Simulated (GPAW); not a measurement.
# Band structures of AsP and SbAs

AsP and SbAs in single layers of one structure, both from a PBE calculation by GPAW. They differ in one element alone, P and Sb, which stand in one column of the periodic table. Each panel has its zero at its own valence-band top.

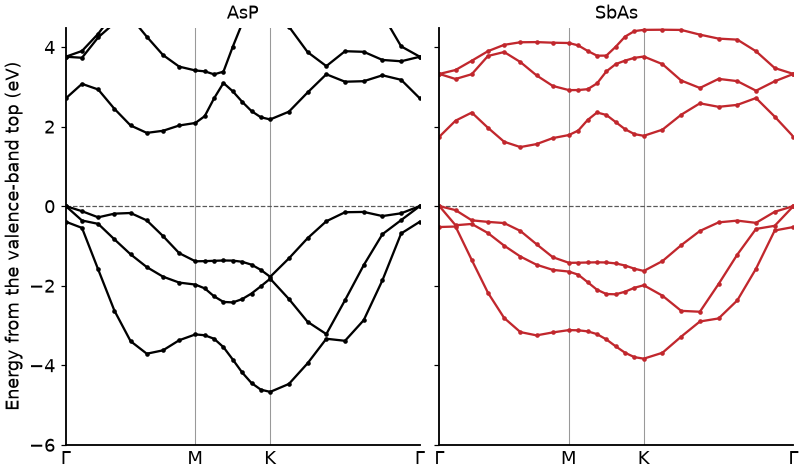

| compound | a (Å) | gap on the path (eV) | kind | valence top | conduction bottom |
| --- | --- | --- | --- | --- | --- |
| AsP | 3.46 | 1.84 | indirect | Γ | between M and Γ (about 38 % of the way from M) |
| SbAs | 3.86 | 1.48 | indirect | Γ | between M and Γ (about 37 % of the way from M) |

From AsP to SbAs the gap falls, from 1.84 to 1.48 eV. Both gaps are indirect on this path. Spin–orbit coupling is left out, which matters most for the heaviest of them.

Wall times in the study that this comes from, which may hold more runs than are used here (GPAW, PBE, 2 atoms, cutoff 450 eV), all on 4 MPI ranks of Arm Neoverse V1, shared host:

| run | formula | k-mesh | wall time |
| --- | --- | --- | --- |
| SCF | AsP | 12×12×1 | 6.1 s |
| bands | AsP | – | 6.9 s |
| SCF | SbAs | 9×9×1 | 6.3 s |
| bands | SbAs | – | 11 s |

Each time is that of one step. Some steps read the files of earlier runs, which need not all be listed here.
